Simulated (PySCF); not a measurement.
## Electronic structure of C6H11In (SMILES C#[C][In]([CH2]C)[CH2]C) in real space

Input

```
{"job": {"kind": "uv", "xc": "CAM-B3LYP", "basis": "def2-SVPD", "ip": false, "nstates": 10}, "charge": 0, "multiplicity": 1}
In     0.168429     0.199166    -0.061114
C      2.200228    -0.128882     0.630540
C      2.367721    -1.411244     1.436833
H      2.537763     0.755432     1.193806
H      2.819258    -0.160014    -0.283532
H      3.423680    -1.594587     1.700490
H      1.803501    -1.380551     2.382848
H      2.009980    -2.293236     0.882108
C     -0.981834     1.994185    -0.470011
C     -2.341597     1.727701    -1.101640
H     -0.361373     2.648833    -1.104580
H     -1.084287     2.524156     0.493008
H     -2.907864     2.660802    -1.265827
H     -2.250622     1.227943    -2.078924
H     -2.966053     1.072659    -0.474214
C     -0.903029    -1.615219    -0.407417
C     -1.523554    -2.649101    -0.608801
H     -2.066646    -3.561122    -0.785852
```

Run with:

```sh
OMP_NUM_THREADS=1 python probes_run.py task.json out
```

Geometry: PBE0-D3(BJ)/def2-SVP; core potentials replace the inner electrons of In.

Method: PySCF 2.14.0, CAM-B3LYP/def2-SVPD, SCF density, gas phase, scalar-relativistic core potentials on the heavy atoms.

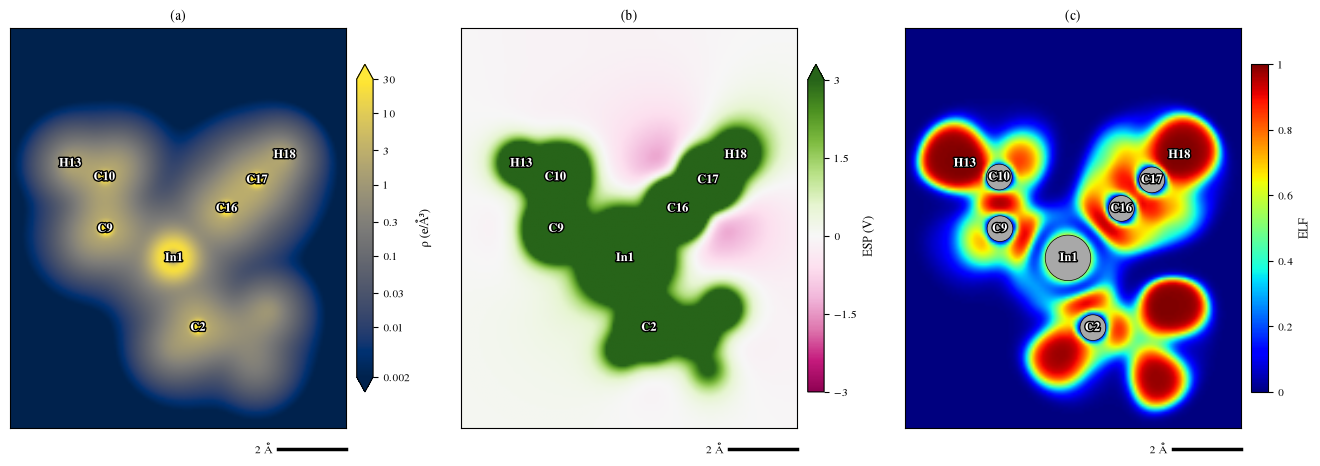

Figure 1. (a) electron density; (b) molecular electrostatic potential; (c) electron localisation function on the plane of atoms C2, In1 and C16. Grey discs cover the atomic cores in the ELF map.

**Describe what can be read from this map.**

The plane passes through In, C and H nuclei.
C–C (1.22 Å): ρ at the midpoint is about 2.7 e/Å³; the ELF peaks at about 0.85 between the atoms: a multiple bond.
C–In (2.14 Å): ρ at the midpoint is about 0.63 e/Å³; the ELF peaks at about 0.95 in the valence shell of C, 0.7 Å from its nucleus, and drops to about 0.15 between the two atoms.
C–H (1.08 Å): the density is about 2 e/Å³ at the midpoint; the ELF climbs to about 1 towards the hydrogen, as it does in any bond to H; a covalent bond by its length.
In this plane, outside the dense part of the molecule, the potential is most negative (−1.3 V) near C16.

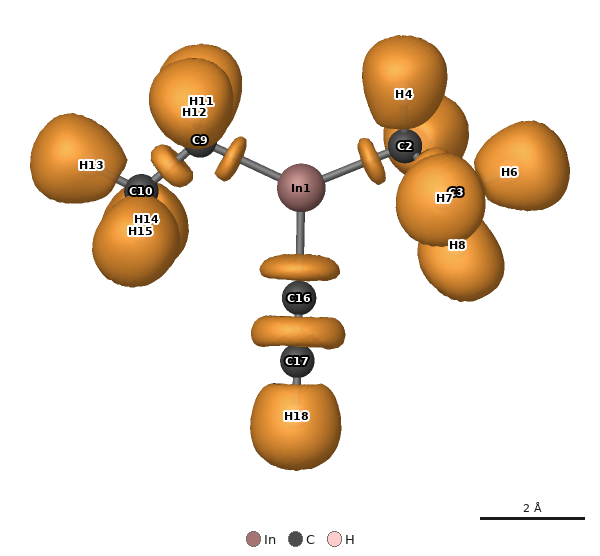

Figure 2. Isosurface of the ELF at 0.8 (orange), seen across its widest extent. Only the valence region is drawn (cores and ρ < 0.01 e/Å³ removed).

**Identify the bonds, lone pairs and shells in this picture.**

The ELF exceeds this value in three regions between bonded C–C atoms (shared pairs), eleven regions around hydrogen nuclei and three lobes of the valence shell of C pointing towards In (polar bonds).

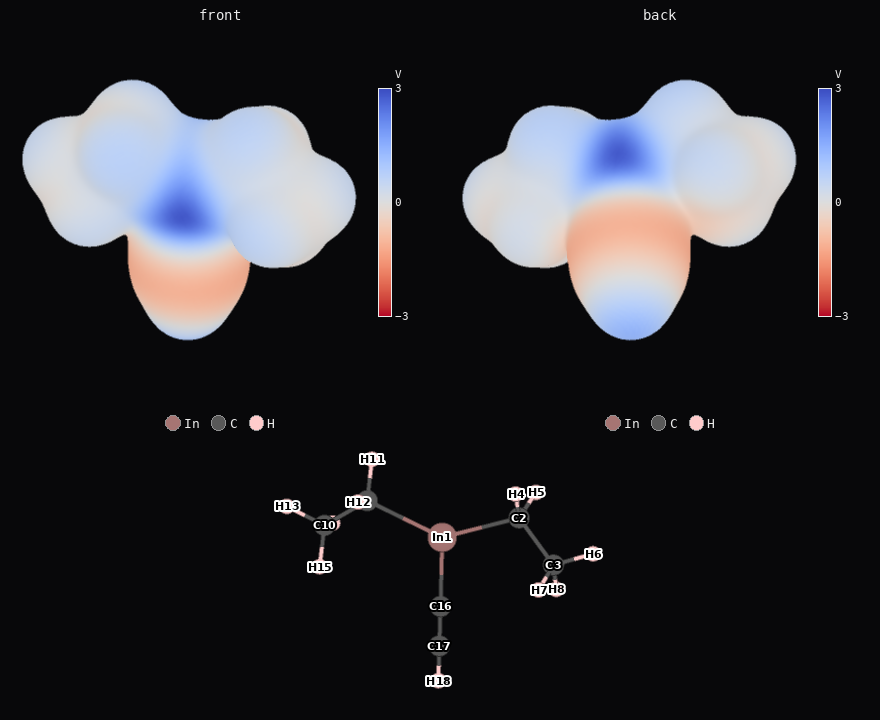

Figure 3. The molecular electrostatic potential painted on the density surface at 0.002 e/bohr³, seen from the front and from behind; red is negative and blue positive. The bare structure is drawn below in the same view.

**Which sites attract a positive test charge, and which a negative one?**

A positive charge is drawn to the negative regions and a negative charge to the positive ones. The most negative region (about −1.1 V) lies over C16 and C17, the most positive (about +2.7 V) over In1.

**What dipole moment does the calculation give?**

Its dipole moment is 1.35 D.

The TDDFT CAM-B3LYP/def2-SVPD run behind this (18 atoms in its input) took 3.5 min of wall time on one thread of AMD EPYC, with a peak memory of 1.3 GiB. The host was shared with other jobs.
